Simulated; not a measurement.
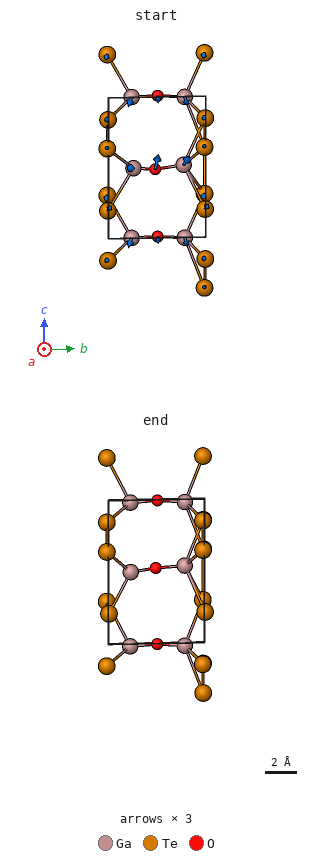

The structure of crystalline Ga₂Te₂O (a generated structure, set up in P1) (coarse preliminary run) before (top) and after (bottom) a relaxation, at one scale. The blue arrows give the displacements (the part carried along by the change of the cell is left out), 3 times their true length.

A ball-and-stick model of the cell of the calculation, seen along the a axis.

Method: DFT PBE, scalar-relativistic, plane waves, PAW. Settings: plane-wave cutoff 420 eV; k-point mesh 4 × 4 × 4; occupations gaussian; smearing width 0.2 eV; no spin polarisation; cell and atoms relaxed; force threshold 0.025 eV/Å; at most 60 steps.

Describe what moved and what it gained.

The run was cut off at its time limit before the relaxation converged, so the last structure is only a point on the way. The largest move relative to the cell is that of an O atom, 0.40 Å along [−3 1 3]. Largest moves by element: O 0.40 Å, Ga 0.33 Å, Te 0.16 Å. The volume changes by +4.9 %, with a 5.309 → 5.525 Å (+4.1 %), b 6.356 → 6.282 Å (−1.2 %), c 9.202 → 9.389 Å (+2.0 %), α 89.0° → 88.8°, β 90.2° → 91.3°, γ 89.2° → 89.6°. Near-neighbour distances that change, for instance: Ga–O 1.434 → 1.745 Å, Te–Te 3.090 → 3.368 Å, Ga–Te 3.117 → 2.897 Å, Ga–Te 3.539 → 3.340 Å. Among the angles between lasting bonds that change: Te–Te–Te 138.6° → 148.3°, Te–Te–Te 102.3° → 93.7°, Ga–O–Ga 166.4° → 158.5°. The space group stays P1 (No. 1). The energy falls by 295 meV per atom in 2 geometry steps. Largest force component: 20 eV/Å at the start, 1.5 eV/Å at the end. Pressure: 6.31 GPa at the start and −0.50 GPa at the end.

The PBE cell relaxation behind this (10 atoms in its input) was stopped at its time limit after 6 min of wall time on one thread of Arm Neoverse V1, with a peak memory of 0.87 GiB. The command was `dft run input.yaml --threads 1 --pin off --max-ram 2560MiB --backend cpu --events-out ev --progress --plain --runs-dir out`. The host was shared, and the program was a development build.
